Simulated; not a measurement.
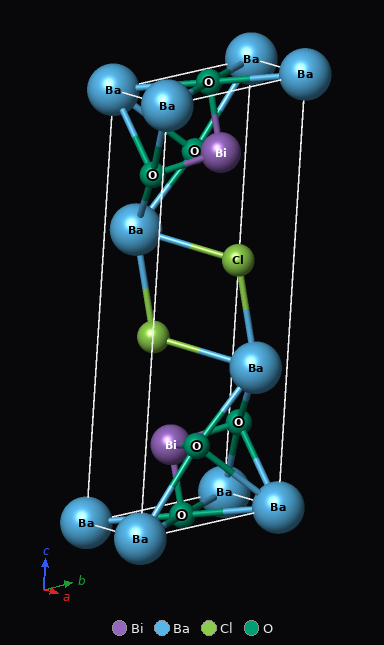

We look at a ball-and-stick model of the crystal slightly off an axis. Atoms at the boundary of the simulation cell (the box) are drawn once for each face, edge or corner they touch.

```
CELL_PARAMETERS angstrom
0.00000 4.44106 0.00000
4.44106 0.00000 0.00000
2.22053 2.22053 -12.94931
ATOMIC_POSITIONS crystal
Bi 0.58280 0.58280 0.83440
Bi 0.41720 0.41720 0.16560
Ba 0.00000 0.00000 0.00000
Ba 0.16430 0.16430 0.67140
Ba 0.83570 0.83570 0.32860
Cl 0.70950 0.70950 0.58100
Cl 0.29050 0.29050 0.41900
O 0.50000 0.50000 0.00000
O 0.59070 0.09070 0.81860
O 0.09070 0.59070 0.81860
O 0.40930 0.90930 0.18140
O 0.90930 0.40930 0.18140
```

Method used: unnamed code, DFT, PAW plane waves, r2SCAN. It ran with wavefunction cutoff 500 eV, the zone sampled with 6×6×2 points, Fermi-Dirac smearing of 0.1 eV, no spin polarisation.

**What charge does Bader's analysis assign to each element?**

Ba +1.60 e; Bi +1.84 e; Cl -0.83 e; O -1.37 to -1.34 e.

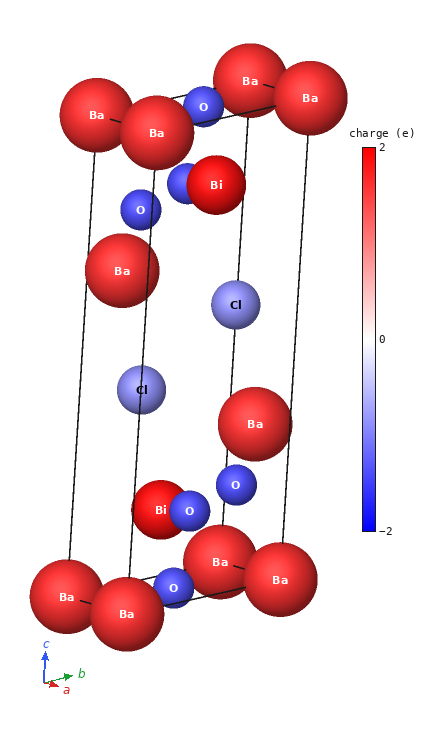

The atoms coloured by those charges.

The structure is a generated cell, made by putting these elements into a known structure type (the compound may or may not exist in this form); no relaxation was done. It went into a calculation with the program.

At this level of theory the cell isn't at rest (forces up to 0.9 eV/Å), so its distances can differ from those at equilibrium, the more so the softer the solid.

The run behind this (12 atoms in its input) needed 2.3 min of wall time on one thread (processor not recorded). The program was a development build.
